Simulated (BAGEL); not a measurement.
**GeN2H6 (SMILES [NH2][GeH2][NH2]) at HF/6-31G(d) (density fitting with qzvpp-jkfit, spherical functions)**

Aim: the vertical ionisation energy of GeN2H6 at HF/6-31G* (density fitting with qzvpp-jkfit, spherical functions), from 2 runs. 

The results are computed with BAGEL 1.2.2.

### Step 1. Starting point

GeN2H6: 9 atoms, total charge 0, spin state singlet. As SMILES, `[NH2][GeH2][NH2]`. The shape is that of a PBE0-D4/def2-TZVP optimisation. This is one conformer, not always the lowest.

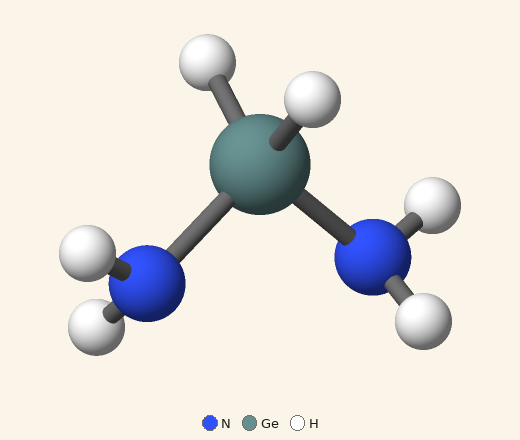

The structure, seen from a chosen angle (nitrogen blue, germanium teal, hydrogen white).

### Step 2. A single-point energy at HF/6-31G(d) (density fitting with qzvpp-jkfit, spherical functions)

The input, hf.json:

```json
{ "bagel" : [

{
  "title" : "molecule",
  "basis" : "6-31gs.json",
  "df_basis" : "qzvpp-jkfit",
  "angstrom" : true,
  "geometry" : [
    { "atom" : "N", "xyz" : [   -1.105800,    0.639500,   -0.846000 ] },
    { "atom" : "Ge", "xyz" : [    0.520900,    0.271500,   -0.087500 ] },
    { "atom" : "N", "xyz" : [    0.178700,   -1.162400,    1.000600 ] },
    { "atom" : "H", "xyz" : [   -1.468700,   -0.096700,   -1.435300 ] },
    { "atom" : "H", "xyz" : [   -1.162400,    1.519600,   -1.337900 ] },
    { "atom" : "H", "xyz" : [    0.949100,    1.586100,    0.605600 ] },
    { "atom" : "H", "xyz" : [    1.642800,   -0.204000,   -1.040000 ] },
    { "atom" : "H", "xyz" : [    0.995600,   -1.630900,    1.365300 ] },
    { "atom" : "H", "xyz" : [   -0.461700,   -0.969200,    1.758000 ] }
  ]
},
{ "title" : "hf" },
{ "title" : "print", "file" : "orbitals.molden", "orbitals" : true }

]}
```

The basis set 6-31G* is read from a file made from the Basis Set Exchange's data (not shown).

On the command line:

```sh
$ BAGEL_NUM_THREADS=1 BAGEL hf.json > hf.out
```

The log of the run:

```text
* using 1 threads per process

  ===============================================================
  ===============================================================

  *** Geometry ***

  { "atom" : "N", "xyz" : [     -2.089659,      1.208480,     -1.598708 ] },
  { "atom" : "Ge", "xyz" : [      0.984358,      0.513061,     -0.165351 ] },
  { "atom" : "N", "xyz" : [      0.337694,     -2.196618,      1.890860 ] },
  { "atom" : "H", "xyz" : [     -2.775441,     -0.182737,     -2.712324 ] },
  { "atom" : "H", "xyz" : [     -2.196618,      2.871628,     -2.528265 ] },
  { "atom" : "H", "xyz" : [      1.793539,      2.997295,      1.144418 ] },
  { "atom" : "H", "xyz" : [      3.104442,     -0.385504,     -1.965315 ] },
  { "atom" : "H", "xyz" : [      1.881411,     -3.081954,      2.580043 ] },
  { "atom" : "H", "xyz" : [     -0.872487,     -1.831523,      3.322139 ] },

  Number of auxiliary basis functions:      528

  Since a DF basis is specified, we compute 2- and 3-index integrals:
    o Being stored without compression. Storage requirement is 0.022 GB

  Number of basis functions:       72
  Number of electrons      :       52

    * METHOD: MOLECULE                             0.29

  *** RHF ***

  === Nuclear Repulsion ===
   215.1071607444

      * DIIS with orbital gradients will be used.

  === RHF iteration (6-31gs.json) ===
      0      -2187.20523484          0.02564811           0.07
      1      -2187.37554327          0.01531649           0.06
      2      -2187.46500539          0.00144805           0.06
      3      -2187.46612455          0.00039908           0.06
      4      -2187.46617043          0.00008515           0.06
      5      -2187.46617643          0.00002386           0.06
      6      -2187.46617727          0.00000661           0.06
      7      -2187.46617734          0.00000138           0.06
      8      -2187.46617734          0.00000032           0.09
      9      -2187.46617734          0.00000012           0.07
     10      -2187.46617734          0.00000005           0.07
     11      -2187.46617734          0.00000001           0.07
     12      -2187.46617734          0.00000000           0.07
    * SCF iteration converged.

    * Permanent dipole moment:
           (   -0.316391,    -0.171469,     0.052970) a.u.

    * METHOD: HF                                   1.11

    * METHOD: PRINT                                0.02

  ===============================================================
```

It took 1.7 s on 1 thread of AMD EPYC 7B13 (Zen 3), shared host; peak memory 0.12 GiB.

### Step 3. The doublet cation at the same level

The input, hf.json:

```json
{ "bagel": [

{
  "title": "molecule",
  "basis": "6-31gs.json",
  "df_basis": "qzvpp-jkfit",
  "angstrom": true,
  "geometry": [
    { "atom": "N", "xyz": [      -1.105800,       0.639500,      -0.846000 ] },
    { "atom": "Ge", "xyz": [       0.520900,       0.271500,      -0.087500 ] },
    { "atom": "N", "xyz": [       0.178700,      -1.162400,       1.000600 ] },
    { "atom": "H", "xyz": [      -1.468700,      -0.096700,      -1.435300 ] },
    { "atom": "H", "xyz": [      -1.162400,       1.519600,      -1.337900 ] },
    { "atom": "H", "xyz": [       0.949100,       1.586100,       0.605600 ] },
    { "atom": "H", "xyz": [       1.642800,      -0.204000,      -1.040000 ] },
    { "atom": "H", "xyz": [       0.995600,      -1.630900,       1.365300 ] },
    { "atom": "H", "xyz": [      -0.461700,      -0.969200,       1.758000 ] }
  ]
},

{ "title": "uhf", "charge": 1, "nopen": 1 },

{ "title": "print", "file": "orbitals.molden", "orbitals": true }

]}
```

The basis set 6-31G* is read from a file made from the Basis Set Exchange's data (not shown).

On the command line:

```sh
$ BAGEL_NUM_THREADS=1 BAGEL hf.json > hf.out
```

The log of the run:

```text
* using 1 threads per process

  ===============================================================
  ===============================================================

  *** Geometry ***

  { "atom" : "N", "xyz" : [     -2.089659,      1.208480,     -1.598708 ] },
  { "atom" : "Ge", "xyz" : [      0.984358,      0.513061,     -0.165351 ] },
  { "atom" : "N", "xyz" : [      0.337694,     -2.196618,      1.890860 ] },
  { "atom" : "H", "xyz" : [     -2.775441,     -0.182737,     -2.712324 ] },
  { "atom" : "H", "xyz" : [     -2.196618,      2.871628,     -2.528265 ] },
  { "atom" : "H", "xyz" : [      1.793539,      2.997295,      1.144418 ] },
  { "atom" : "H", "xyz" : [      3.104442,     -0.385504,     -1.965315 ] },
  { "atom" : "H", "xyz" : [      1.881411,     -3.081954,      2.580043 ] },
  { "atom" : "H", "xyz" : [     -0.872487,     -1.831523,      3.322139 ] },

  Number of auxiliary basis functions:      528

  Since a DF basis is specified, we compute 2- and 3-index integrals:
    o Being stored without compression. Storage requirement is 0.022 GB

  Number of basis functions:       72
  Number of electrons      :       52

    * METHOD: MOLECULE                             0.29

  *** Open-shell HF ***

  === Nuclear Repulsion ===
   215.1071607444

      * DIIS with orbital gradients will be used.

  === UHF iteration (6-31gs.json) ===
      0      -2186.80866823          0.04932978           0.14
      1      -2186.95756227          0.03811652           0.13
      2      -2187.02821252          0.02694524           0.12
      3      -2187.10117283          0.00231186           0.14
      4      -2187.10587443          0.00193513           0.14
      5      -2187.10858833          0.00163720           0.12
      6      -2187.11459878          0.00077939           0.13
      7      -2187.11544696          0.00029302           0.12
      8      -2187.11583617          0.00014437           0.13
      9      -2187.11593579          0.00013831           0.12
     10      -2187.11594703          0.00013106           0.12
     11      -2187.11593497          0.00008198           0.13
     12      -2187.11596196          0.00003505           0.15
     13      -2187.11597381          0.00001807           0.13
     14      -2187.11597619          0.00001216           0.12
     15      -2187.11597648          0.00000856           0.13
     16      -2187.11597665          0.00001086           0.12
     17      -2187.11597669          0.00000747           0.12
     18      -2187.11597672          0.00000577           0.12
     19      -2187.11597671          0.00000289           0.12
     20      -2187.11597671          0.00000121           0.13
     21      -2187.11597671          0.00000035           0.12
     22      -2187.11597671          0.00000026           0.13
     23      -2187.11597671          0.00000012           0.13
     24      -2187.11597671          0.00000008           0.12
     25      -2187.11597671          0.00000005           0.12
     26      -2187.11597671          0.00000002           0.12
     27      -2187.11597671          0.00000001           0.12
     28      -2187.11597671          0.00000000           0.13
    * SCF iteration converged.

    * S^2 (UHF) is 0.7876

    * Permanent dipole moment:
           (    0.235347,     0.127222,    -0.039428) a.u.

    * METHOD: UHF                                  3.91

    * METHOD: PRINT                                0.02

  ===============================================================
```

Wall time 4.5 s (1 thread of AMD EPYC 7B13 (Zen 3), shared host); peak memory 0.12 GiB.

### Step 4. What came out

At HF/6-31G* (density fitting with qzvpp-jkfit, spherical functions):

| quantity | value |
| --- | --- |
| singlet GeN2H6: total energy | -2187.46618 Eh |
| singlet GeN2H6: dipole moment | 0.92 D |
| singlet GeN2H6: HOMO energy | -10.58 eV |
| singlet GeN2H6: LUMO energy | 3.86 eV |
| singlet GeN2H6: HOMO–LUMO gap | 14.43 eV |
| doublet cation: total energy | -2187.11598 Eh |
| doublet cation: ⟨S²⟩ | 0.788 |
| vertical ionisation energy (to the doublet cation) | 9.529 eV |

In words: Removing an electron at fixed nuclei costs 9.53 eV (220 kcal/mol). The negative HOMO energy of the first species, 10.58 eV, lies 1.05 eV above that difference.
